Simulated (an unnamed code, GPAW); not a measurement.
## pentane-1,5-dithiol between two Pd chains: current against bias, fitted and tested on a withheld row

System: pentane-1,5-dithiol between two Pd chains, 16 Pd, 2 S, 10 H and 5 C in the cell. Cell as run: a = 12.005, b = 12.485, c = 45.946 Å, angles 90.0, 90.0, 90.0°, 33 atoms.

Method: unnamed-code plane waves; relaxation of the junction with the lead ends held; PAW set soft_1; GPAW LCAO, PAW setups; Landauer transmission from Green's functions with principal layers (ASE), zero bias (GPAW 26.7.0). Settings shared by all rows: DZP basis, PBE, grid spacing 0.2 Å, smearing width 0.1 eV, energies (-2, 2, 0.025) eV, broadening 0.0001 eV, 1×1×2 SCF mesh, 9 k-points along the leads, period 12.5 Å, temperature 300 K. The run had no spin polarisation, so a magnetic state, which chains and small molecules with open shells often have, wasn't tested. Semilocal functionals put molecular levels too near the Fermi level, so such conductances usually come out too high, and chain electrodes have a sharper density of states than real ones. The currents use the zero-bias T(E) throughout, which holds only while the bias is small against the distance to the nearest feature.

Current through one cell, from the zero-bias transmission. not self-consistent under bias; the bias window is split evenly.

Computed values, one withheld:

```
bias (V)  current (μA)
     0.1         0.083
     0.2         0.165
     0.5         0.418
       1             ?
     1.5         0.907
       2         1.163
```

What current should the row at bias = 1 V hold? Fit a suitable law to the other rows.

**Law.** With a transmission fixed at zero bias and a window split evenly, the current is odd in the bias: the first term is the conductance and the next ones follow the change of the transmission across the window. In symbols, I = c1 V + c3 V³ + c5 V⁵, with current in μA.

**Fit.** Least squares on 5 rows gives c1 = 0.86963, c3 = -0.17633 and c5 = 0.026073.

```
bias (V)  computed     fit  computed − fit
     0.1     0.083  0.0868         -0.0038
     0.2     0.165  0.1725         -0.0075
     0.5     0.418  0.4136          0.0044
     1.5     0.907  0.9073         -0.0003
       2     1.163  1.1630          0.0000
```

In this fit the linear term is a conductance of 0.0112 G₀ (G₀ = 77.48 μS).

**Prediction.** At bias = 1 V the law predicts 0.7194 μA. The computed value is 0.729 μA, 0.0096 above the prediction (1.3 % of it). The row lies between fitted rows, so this is an interpolation. The miss is 2.3 times the rms residual of the fit, 0.0043.

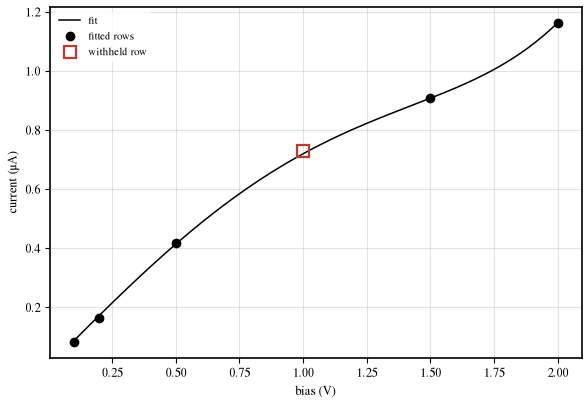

The rows, the fitted law and the withheld row.

Cost of the run (GPAW, transmission, PBE, LCAO, H10Pd16C5S2, 33 atoms, k-mesh 1×1×2, basis dzp, transverse mesh 1×1): 13 min of wall time on 1 thread of Arm Neoverse V1, shared host.

[Logs are printed without paths, hosts, clocks, repeated set-up lines and the standing remarks that a program may print on its own settings, such as how far it seeks lower states.]

[Hosts, paths, dates, database ids (printed as entryN), source tags and the programs' standing remarks are cut or masked in the printed files.]
